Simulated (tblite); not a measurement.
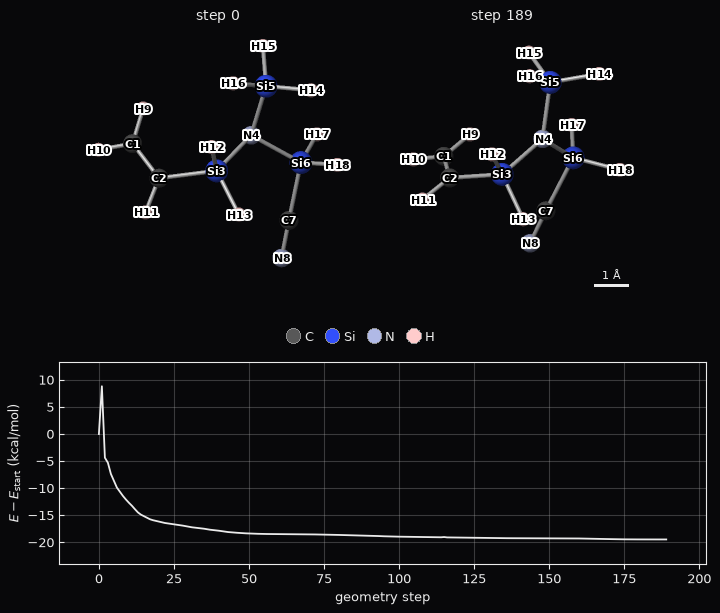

First and last geometry of a relaxation of C3H10N2Si3, with the history of the run. The picture is a ball-and-stick view, seen at a tilt.

These are results of GFN2-xTB geometry optimisation, gas phase (tblite), not measurements. 

Question: What do the curves and the structures tell?

Answer: It converged. The atom that moves furthest after the best rigid fit is H9 (1.84 Å). Largest moves by element: H 1.84 Å, N 1.14 Å, C 1.11 Å, Si 0.51 Å. Near-neighbour distances that change, for instance: N4–Si5 1.796 → 1.746 Å, N4–Si6 1.784 → 1.733 Å, C2–Si3 1.837 → 1.881 Å, Si6–C7 1.823 → 1.867 Å. Among the angles between lasting bonds that change: Si3–N4–Si5 107.1° → 122.5°, Si3–N4–Si6 113.9° → 120.5°, Si5–N4–Si6 110.5° → 116.8°. Among other motions, groups turn about C2–Si3 by about 50°. The energy falls by 19.5 kcal/mol in 189 geometry steps. The run took 3 s on 1 thread of Arm Neoverse N1 (shared host).
